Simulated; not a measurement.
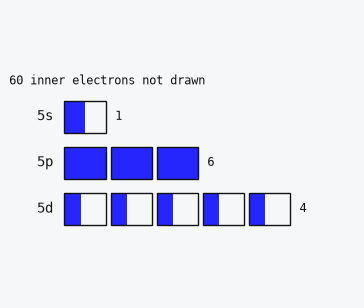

Fig. 1: The outer shells as the input fills them: a box for each of the 2l + 1 orbitals, shaded by the share of the shell that is filled, with the electron count at the right.

# Atomic calculation for Po¹³⁺

- system: the Po¹³⁺ ion in the configuration [Kr] 4d10 4f14 5s1 5p6 5d4 (high spin).
- method: scalar-relativistic Kohn-Sham, PBEsol, spin-polarised, spherical densities, finite nucleus (the in-house radial solver)

### Input file
```
Z 84
configuration [Kr] 4d10 4f14 5s1 5p6 5d4
relativity scalar-relativistic
functional pbe_sol,pbe_sol
spin polarised
nucleus finite rms 5.5628 fm
c 137.035999084
```

Energies in input and log are in hartree, lengths in bohr (the nuclear radius in fm).

### The program's output
```
1s      1   1.0000       -3433.50503724
2s      1   1.0000        -627.29461440
2p      1   3.0000        -536.74830163
3s      1   1.0000        -159.07267463
3p      1   3.0000        -133.27912215
3d      1   5.0000        -107.71831650
4s      1   1.0000         -43.81870438
4p      1   3.0000         -35.34895014
4d      1   5.0000         -25.77986774
4f      1   7.0000         -15.26477483
5s      1   1.0000         -14.83227099
5p      1   3.0000         -12.23547618
5d      1   4.0000          -9.16323295
1s      2   1.0000       -3433.49407518
2s      2   1.0000        -627.26209450
2p      2   3.0000        -536.72013081
3s      2   1.0000        -159.05415032
3p      2   3.0000        -133.25955155
3d      2   5.0000        -107.69195181
4s      2   1.0000         -43.78275371
4p      2   3.0000         -35.31225782
4d      2   5.0000         -25.73588079
4f      2   7.0000         -15.21180153
5s      2   0.0000         -14.62647870
5p      2   3.0000         -12.00957618
5d      2   0.0000          -8.93286157
Etot -22122.3801781258
Ekin 25166.191974310754
Encl -54714.67249003181
Eh 7814.047639508518
Exc -387.94730191326204
err 1.41134416166379e-08
it 14
```

### Orbitals

| orbital | occupation | energy (eV) | ⟨r⟩ (bohr) | outer maximum (bohr) |
| --- | --- | --- | --- | --- |
| 1s up | 1 | −93430.4 | 0.01554 | 0.00948 |
| 1s down | 1 | −93430.1 | 0.01554 | 0.00948 |
| 2s up | 1 | −17069.6 | 0.06540 | 0.0553 |
| 2s down | 1 | −17068.7 | 0.06540 | 0.0553 |
| 2p up | 3 | −14605.7 | 0.05968 | 0.0462 |
| 2p down | 3 | −14604.9 | 0.05968 | 0.0462 |
| 3s up | 1 | −4328.6 | 0.1688 | 0.156 |
| 3s down | 1 | −4328.1 | 0.1688 | 0.156 |
| 3p up | 3 | −3626.7 | 0.1711 | 0.156 |
| 3p down | 3 | −3626.2 | 0.1711 | 0.156 |
| 3d up | 5 | −2931.2 | 0.1551 | 0.127 |
| 3d down | 5 | −2930.4 | 0.1551 | 0.127 |
| 4s up | 1 | −1192.4 | 0.3697 | 0.349 |
| 4s down | 1 | −1191.4 | 0.3697 | 0.349 |
| 4p up | 3 | −961.894 | 0.3947 | 0.369 |
| 4p down | 3 | −960.895 | 0.3945 | 0.369 |
| 4d up | 5 | −701.506 | 0.4128 | 0.374 |
| 4d down | 5 | −700.309 | 0.4123 | 0.374 |
| 4f up | 7 | −415.376 | 0.4238 | 0.333 |
| 4f down | 7 | −413.934 | 0.4222 | 0.333 |
| 5s up | 1 | −403.607 | 0.7817 | 0.742 |
| 5s down | 0 | −398.007 | 0.7788 | 0.739 |
| 5p up | 3 | −332.944 | 0.8640 | 0.817 |
| 5p down | 3 | −326.797 | 0.8623 | 0.814 |
| 5d up | 4 | −249.344 | 0.9891 | 0.923 |
| 5d down | 0 | −243.076 | 0.9917 | 0.921 |

### Slater integrals of the outer shells (hartree)

```
 integral   value
F0(5d,5d)  0.9071
F2(5d,5d)  0.4879
F4(5d,5d)  0.3353
F0(5d,5p)  0.9641
F2(5d,5p)  0.5109
G1(5d,5p)  0.6358
G3(5d,5p)  0.4040
F0(5d,5s)  1.0001
```

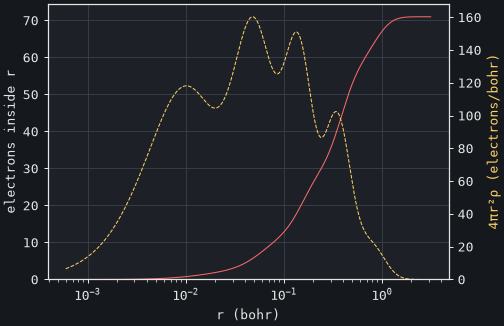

Fig. 2: The number of electrons inside radius r (solid) and the radial density 4πr²ρ (dashed). The count levels off at 71 electrons. Half of them lie within 0.301 bohr, 90 % within 0.831 bohr and 99 % within 1.38 bohr. The radial density has minima at 0.0199, 0.0852 and 0.243 bohr, where the count stands at 1.9, 10.9 and 30.2; these part the shells that the density resolves.

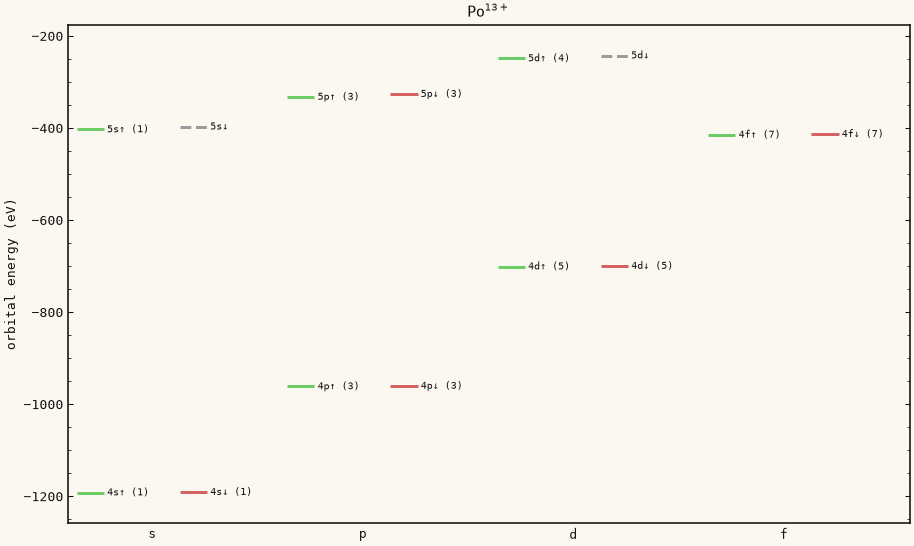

Fig. 3: The outer levels are drawn (occupations in brackets, up spins at the left of each column and down spins at the right, empty levels dashed). The highest occupied level is 5d up at −249.3 eV. The highest 6 occupied levels, from the top down, are 5d up (−249.3 eV), 5p down (−326.8 eV), 5p up (−332.9 eV), 5s up (−403.6 eV), 4f down (−413.9 eV), 4f up (−415.4 eV). The lowest empty level drawn is 5s down at −398.0 eV. The largest exchange splitting (down less up) among the shells drawn in both spins is that of 5d, 6.27 eV. The order isn't aufbau: the empty 5s down level lies under the highest occupied one.

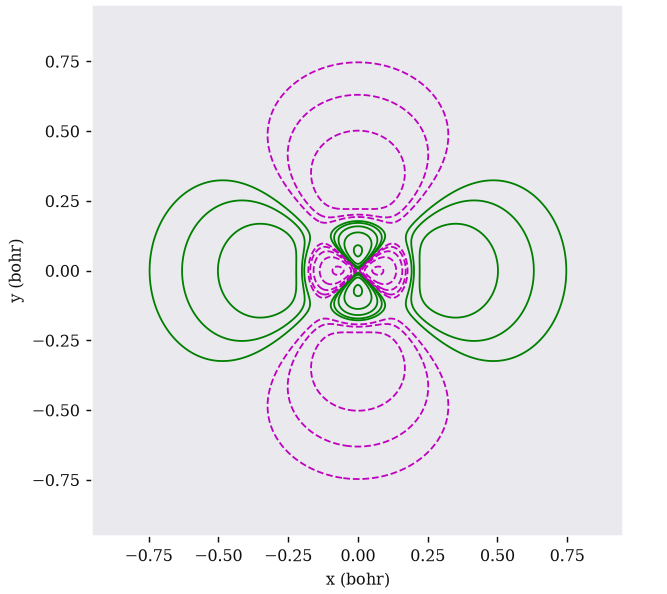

Fig. 4: The 4d(x²−y²) orbital of down spin. The radial function comes from the spherical calculation and is multiplied by a real spherical harmonic; the overall sign is chosen so that the largest lobe of P(r) is positive; at the scalar-relativistic level it is the large component. In the xy plane through the nucleus, contours of ψ are drawn, solid for positive and dashed for negative values, each about twice the one before. It has two nodal planes at 45° to x and y and 1 radial node, at r = 0.185 bohr. The outermost maximum of P² lies at 0.374 bohr, ⟨r⟩ = 0.412 bohr, 90 % of the charge lies within 0.612 bohr, and the eigenvalue is −700.3 eV, with 5 electrons in the shell for this spin.

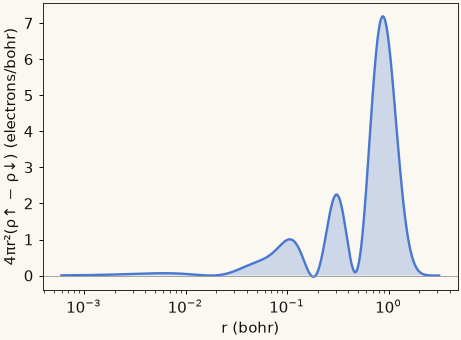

Fig. 5: The radial spin density. The curve integrates to 5 unpaired electrons, held by 5s (+1) and 5d (+4). Its largest value, 7.19 electrons/bohr, lies near r = 0.88 bohr. Regions of the opposite sign are negligible.

### Results in brief

```
                       quantity                      value
                        outcome                  converged
                   total energy        −22122.3802 hartree
                 kinetic energy         25166.1920 hartree
        electron–nucleus energy        −54714.6725 hartree
                 Hartree energy          7814.0476 hartree
    exchange–correlation energy        −387.947302 hartree
radius at density 0.001 e/bohr³                  2.15 bohr
                 SCF iterations                         14
                       hardware  1 CPU thread, shared host
```

Time and hardware: the run behind this took 0.26 s (wall time) on one thread (processor not recorded).
